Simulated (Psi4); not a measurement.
**C4H6 (methylenecyclopropane): levels of theory compared**

Wanted: a comparison of 3 runs (HF/STO-3G, B3LYP/6-31G*) of C4H6 (methylenecyclopropane). 

The results are computed with Psi4 1.11.

1 further run of the same task is left out (set aside as unsound or not needed).

### Step 1. The molecule

C4H6 has 10 atoms, charge 0, and is taken as a singlet. As SMILES, `C=C1CC1`. The C3–H7 distance was set to 1.411 Å, away from the relaxed value.

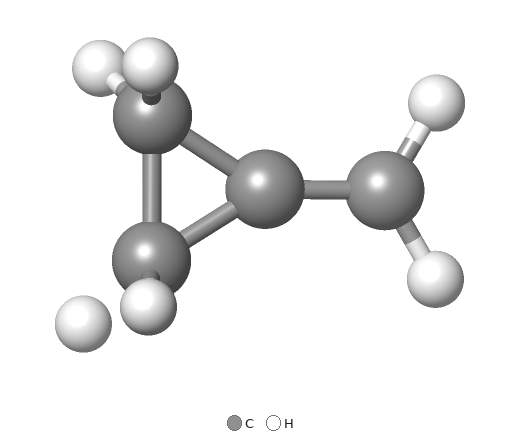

Viewed from a chosen angle; carbon grey, hydrogen white.

### Step 2. Energy and forces at HF/STO-3G (run 1)

Contents of input.json:

```json
{
  "schema_name": "qcschema_input",
  "schema_version": 1,
  "molecule": {
    "schema_name": "qcschema_molecule",
    "schema_version": 2,
    "symbols": ["C", "C", "C", "C", "H", "H", "H", "H", "H", "H"],
    "geometry": [-2.10759454, 1.90814717, -1.8366475, -0.25689126, 0.79621343, -0.60838221, 1.30577997, -1.44392461, -0.24593274, 1.676771, 0.93378549, 1.34946854, -3.1242105, 0.94028615, -3.33064607, -2.67534386, 3.8275231, -1.39399805, 0.23081115, -3.57683581, 0.93847579, 2.7359058, -1.88460875, -1.64829849, 3.3520888, 2.06437083, 1.00138099, 1.0950944, 0.86443254, 3.3148971],
    "molecular_charge": 0,
    "molecular_multiplicity": 1,
    "fix_symmetry": "c1",
    "fix_com": true,
    "fix_orientation": true
  },
  "driver": "gradient",
  "model": {
    "method": "scf",
    "basis": "STO-3G"
  },
  "keywords": {
    "puream": true,
    "e_convergence": 1e-09,
    "d_convergence": 1e-08,
    "scf_type": "pk",
    "scf_properties": ["WIBERG_LOWDIN_INDICES", "QUADRUPOLE", "DIPOLE"]
  }
}
```

Run with:

```sh
$ psi4 --qcschema input.json -n 1 --memory 2200MB
```

stdout:

```text
[...]
  Running in c1 symmetry.
[...]
  Nuclear repulsion =  108.714692188664486
[...]
  Multiplicity = 1
[...]
  Nalpha       = 15
  Nbeta        = 15
[...]
    Number of basis functions: 26
[...]
   @RHF iter   1:  -152.93954306757462   -3.09645e+00   4.73627e-03 ADIIS/DIIS
[...]
   @RHF iter  11:  -152.95243239711326   -8.52651e-14   1.72882e-09 DIIS
[...]
  @RHF Final Energy:  -152.95243239711326
   => Energetics <=
    Nuclear Repulsion Energy =            108.7146921886644861
    One-Electron Energy =                -421.6024808131340933
    Two-Electron Energy =                 159.9353562273563796
    Total Energy =                       -152.9524323971132560
[...]
  -Total Gradient:
     Atom            X                  Y                   Z
    ------   -----------------  -----------------  -----------------
       1       -0.019106217735     0.010844662992    -0.012919330975
       2        0.039238257271    -0.016736527930     0.025325746976
       3        0.048856572036     0.110243260425    -0.067800030356
       4       -0.010543522043     0.007094256101    -0.009869870197
       5        0.000286300449    -0.002776098921    -0.001679103752
       6        0.000768451010     0.002132768433     0.002420318898
       7       -0.059753862098    -0.115665514356     0.066196164689
       8        0.000774418821     0.006236413168    -0.001039798271
       9        0.001232184506     0.000789736979    -0.002273039864
      10       -0.001752582216    -0.002162956892     0.001638942851
[...]
```

Wall time 2.6 s (1 thread of AMD EPYC 7R43 (Zen 3), shared host); peak memory 0.18 GiB.

### Step 3. Energy and forces at B3LYP/6-31G(d) (spherical functions) (run 2)

Contents of run.py:

```python
import psi4

psi4.set_memory('2200 MB')
psi4.set_num_threads(1)
psi4.core.set_output_file('psi4.out', False)

molecule = psi4.geometry("""
0 1
C     -1.115291     1.009748    -0.971912
C     -0.135941     0.421338    -0.321942
C      0.690989    -0.764092    -0.130142
C      0.887309     0.494138     0.714108
H     -1.653261     0.497578    -1.762502
H     -1.415731     2.025438    -0.737672
H      0.122140    -1.892780     0.496620
H      1.447779    -0.997292    -0.872242
H      1.773849     1.092418     0.529908
H      0.579499     0.457438     1.754168
symmetry c1
""")

options = {'basis': '6-31G*', 'puream': True, 'e_convergence': 1e-09, 'd_convergence': 1e-08, 'scf_type': 'pk', 'dft_radial_points': 99, 'dft_spherical_points': 590}
psi4.set_options(options)

E, wfn = psi4.gradient("b3lyp", molecule=molecule, return_wfn=True)
print('gradient / Eh bohr^-1')
print(E.np.round(6))
print(f'energy = {wfn.energy():.10f} Eh')
```

Run with:

```sh
$ python run.py
```

psi4.out:

```text
[...]
  Running in c1 symmetry.
[...]
  Nuclear repulsion =  108.714692115461602
[...]
  Multiplicity = 1
[...]
  Nalpha       = 15
  Nbeta        = 15
[...]
    Number of basis functions: 68
[...]
   @RKS iter   1:  -155.60742656176117   -1.57384e-01   1.06669e-02 DIIS/ADIIS
[...]
   @RKS iter  11:  -155.92263441048183   -2.79385e-11   8.15314e-09 DIIS
[...]
  @RKS Final Energy:  -155.92263441048183
   => Energetics <=
    Nuclear Repulsion Energy =            108.7146921154616024
    One-Electron Energy =                -423.3533972640555021
    Two-Electron Energy =                 178.0326370870201629
    DFT Exchange-Correlation Energy =     -19.3165663489081219
    Empirical Dispersion Energy =           0.0000000000000000
    VV10 Nonlocal Energy =                  0.0000000000000000
    Total Energy =                       -155.9226344104818338
[...]
  -Total Gradient:
     Atom            X                  Y                   Z
    ------   -----------------  -----------------  -----------------
       1        0.006027755215    -0.003851876533     0.004435093307
       2        0.001478240253     0.006431464294    -0.000462518812
       3        0.033003213318     0.063854146130    -0.035711997370
       4       -0.003028354890     0.000926782883    -0.006645496113
       5        0.001959578111     0.000376533938     0.001233941041
       6        0.000975709735    -0.002133646099     0.000633590187
       7       -0.037049162243    -0.070082173680     0.040768457103
       8        0.000120652904     0.007021844139    -0.000541124071
       9       -0.003395072748    -0.001420918465    -0.000907951091
      10       -0.000092797660    -0.001122033736    -0.002801877709
[...]
```

Standard output:

```text
gradient / Eh bohr^-1
[[ 6.0280e-03 -3.8520e-03  4.4350e-03]
 [ 1.4780e-03  6.4310e-03 -4.6300e-04]
 [ 3.3003e-02  6.3854e-02 -3.5712e-02]
 [-3.0280e-03  9.2700e-04 -6.6450e-03]
 [ 1.9600e-03  3.7700e-04  1.2340e-03]
 [ 9.7600e-04 -2.1340e-03  6.3400e-04]
 [-3.7049e-02 -7.0082e-02  4.0768e-02]
 [ 1.2100e-04  7.0220e-03 -5.4100e-04]
 [-3.3950e-03 -1.4210e-03 -9.0800e-04]
 [-9.3000e-05 -1.1220e-03 -2.8020e-03]]
energy = -155.9226344105 Eh
```

Wall time 28 s (1 thread of AMD EPYC 7R43 (Zen 3), shared host); peak memory 1.3 GiB.

### Step 4. Energy and gradient at B3LYP/6-31G(d) (Cartesian functions) (run 3)

Contents of c4h6.xyz:

```xyz
10
C4H6
C     -1.115291     1.009748    -0.971912
C     -0.135941     0.421338    -0.321942
C      0.690989    -0.764092    -0.130142
C      0.887309     0.494138     0.714108
H     -1.653261     0.497578    -1.762502
H     -1.415731     2.025438    -0.737672
H      0.122140    -1.892780     0.496620
H      1.447779    -0.997292    -0.872242
H      1.773849     1.092418     0.529908
H      0.579499     0.457438     1.754168
```

Contents of c4h6_ase.py:

```python
import numpy as np
from ase.calculators.psi4 import Psi4
from ase.io import read

a = read('c4h6.xyz')
calc = Psi4(atoms=a, method='b3lyp', basis='6-31G*', memory='2200MB', num_threads=1, charge=0, multiplicity=1, label='calc', reference='rks')
calc.psi4.set_options({'puream': False, 'e_convergence': 1e-09, 'd_convergence': 1e-08, 'scf_type': 'pk', 'dft_radial_points': 99, 'dft_spherical_points': 590})
a.calc = calc

forces = a.get_forces()
print(f'energy: {a.get_potential_energy():.6f} eV')
print('forces / eV A^-1')
print(np.round(forces, 5))
```

Run with:

```sh
$ python c4h6_ase.py
```

calc.dat:

```text
[...]
  Running in c1 symmetry.
[...]
  Nuclear repulsion =  108.714692115461602
[...]
  Multiplicity = 1
[...]
  Nalpha       = 15
  Nbeta        = 15
[...]
    Number of basis functions: 72
[...]
   @RKS iter   1:  -155.60861137045589   -1.56035e-01   1.02749e-02 DIIS/ADIIS
[...]
   @RKS iter  11:  -155.92567305098711   -3.33671e-11   8.86220e-09 DIIS
[...]
  @RKS Final Energy:  -155.92567305098711
   => Energetics <=
    Nuclear Repulsion Energy =            108.7146921154616024
    One-Electron Energy =                -423.3270836649608668
    Two-Electron Energy =                 177.9775342846644151
    DFT Exchange-Correlation Energy =     -19.2908157861522831
    Empirical Dispersion Energy =           0.0000000000000000
    VV10 Nonlocal Energy =                  0.0000000000000000
    Total Energy =                       -155.9256730509871147
[...]
  -Total Gradient:
     Atom            X                  Y                   Z
    ------   -----------------  -----------------  -----------------
       1        0.005733894518    -0.003678245138     0.004239404856
       2        0.001790182447     0.006251045597    -0.000254135593
       3        0.032974647737     0.063755786691    -0.035683131755
       4       -0.003027908725     0.000933327487    -0.006634181200
       5        0.001933914596     0.000378999175     0.001208958021
       6        0.000953854645    -0.002108584996     0.000627016187
       7       -0.037027476897    -0.070025455098     0.040742091970
       8        0.000139341423     0.007017275984    -0.000561393463
       9       -0.003366243028    -0.001399352954    -0.000918609916
      10       -0.000104441870    -0.001124675775    -0.002765903169
[...]
```

The script printed:

```text
energy: -4242.953680 eV
forces / eV A^-1
[[-0.29485  0.18914 -0.218  ]
 [-0.09205 -0.32144  0.01307]
 [-1.69562 -3.27845  1.8349 ]
 [ 0.1557  -0.04799  0.34114]
 [-0.09945 -0.01949 -0.06217]
 [-0.04905  0.10843 -0.03224]
 [ 1.90403  3.60085 -2.09504]
 [-0.00717 -0.36084  0.02887]
 [ 0.1731   0.07196  0.04724]
 [ 0.00537  0.05783  0.14223]]
```

It took 25 s on 1 thread of AMD EPYC 7R43 (Zen 3), shared host; peak memory 1.3 GiB.

### Step 5. Overview of the runs

```tsv
run	level	integration grid	Cartesian functions	energy (Eh)	dipole moment (D)	HOMO energy (eV)	LUMO energy (eV)	wall time
1	HF/STO-3G	–	no	-152.952432	0.17	-8.43	7.95	2.6 s
2	B3LYP/6-31G* (spherical functions)	99 radial × 590 angular	no	-155.922634	0.37	-6.91	-0.04	28 s
3	B3LYP/6-31G* (Cartesian functions)	99 radial × 590 angular	yes	-155.925673	0.37	-6.91	-0.04	25 s
```

### Step 6. What came out

| quantity | value |
| --- | --- |
| run 3: total energy | -155.92567 Eh |
| run 3: dipole moment | 0.37 D |
| run 3: HOMO energy | -6.91 eV |
| run 3: LUMO energy | -0.04 eV |
| run 3: HOMO–LUMO gap | 6.87 eV |
| run 3: largest force on an atom | 4.580 eV/Å |

In words: The dipole moment (its size) runs from 0.17 D (HF/STO-3G) to 0.37 D (B3LYP/6-31G*). The two ends differ in method and basis. The HOMO–LUMO gap runs from 6.87 eV (B3LYP/6-31G*) to 16.37 eV (HF/STO-3G). In run 1 the basis is minimal, so the values are rough. All runs together took 56 s, the longest 28 s.
